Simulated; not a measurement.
This input was run:

```
crystal:
  lattice:
    - [0.0, 5.184508, 0.0]
    - [5.184508, 0.0, 0.0]
    - [2.592254, 2.592254, -6.26305]
  atoms:
    - { symbol: Cs, position: [0.75, 0.25, 0.5] }
    - { symbol: Cs, position: [0.25, 0.75, 0.5] }
    - { symbol: Sr, position: [0.0, 0.0, 0.0] }
    - { symbol: Sb, position: [0.375, 0.375, 0.25] }
    - { symbol: Sb, position: [0.625, 0.625, 0.75] }
  symmetry: { tolerance: 0.0003 }
kpoints:
  mp_grid: { grid: [7, 7, 7], shift: [0, 0, 0] }
  band_path:
    path:
      - [0.0, 0.0, 0.0]
      - [0.5, 0.5, 0.5]
      - [0.5, 0.5, 0.25]
      - [0.0, 0.5, 0.0]
      - [0.0, 0.0, 0.0]
      - [0.0, 0.0, -0.5]
      - [0.0, 0.41434487, -0.29282756]
      - [0.0, 0.58565513, 0.29282756]
      - [0.0, 0.0, 0.0]
      - [0.5, 0.5, 0.5]
      - [0.41434487, 0.58565513, 0.5]
    npoints: 6
magnetization:
  spin_polarized: false
scf:
  occupations: { method: fermi_dirac }
  lower_state_search: "off"
  max_iter: 200
hamiltonian:
  pseudopotentials: { kind: paw }
  xc: pbe
basis:
  ecutwfc: 420
  fft_grid_basis: typed
output:
  forces: true
  stress: true
  eigenvalues: true
  bader: true
  populations: true
  elf: true
  write_potential: true
  volumetric_format: npy
  dos:
    e_range: [-12, 8]
    de: 0.05
    projected: { site_lists: { Cs: [Cs], Sb: [Sb], Sr: [Sr] } }
checkpoint:
  read: saved_state
```

What will the band structure look like? The path is Γ–X–P–N–Γ–M–S–S0–Γ–X–R.

A metal: bands cross the Fermi level along this path. The last band that the electron count would fill rises to 0.47 eV above the Fermi level between S0 and Γ, leaving holes there, and the next band dips to 0.50 eV below it between Γ and M, holding electrons: an overlap of 0.97 eV. At X the nearest levels lie 1.11 eV below and 0.14 eV above the Fermi level.

The structure was built from a prototype or by substitution, so it need not be a known phase. The atoms aren't at rest in this cell (largest force 4.5 eV/Å), so the relaxed material can differ. The cell is at 14 GPa in this functional.

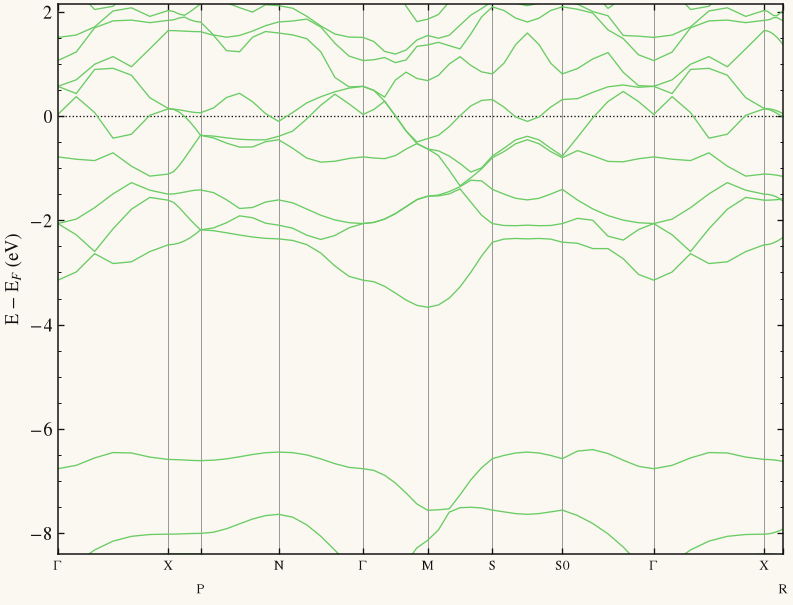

Band structure. Energies are counted from the Fermi level. The path runs straight from each named point to the next. The path has few k points, so lines between them are rough.

The picture comes from a calculation with the program.

Cost: the run behind this (5 atoms in its input) took 49 s (wall time) on one thread (processor not recorded). The program was a development build.
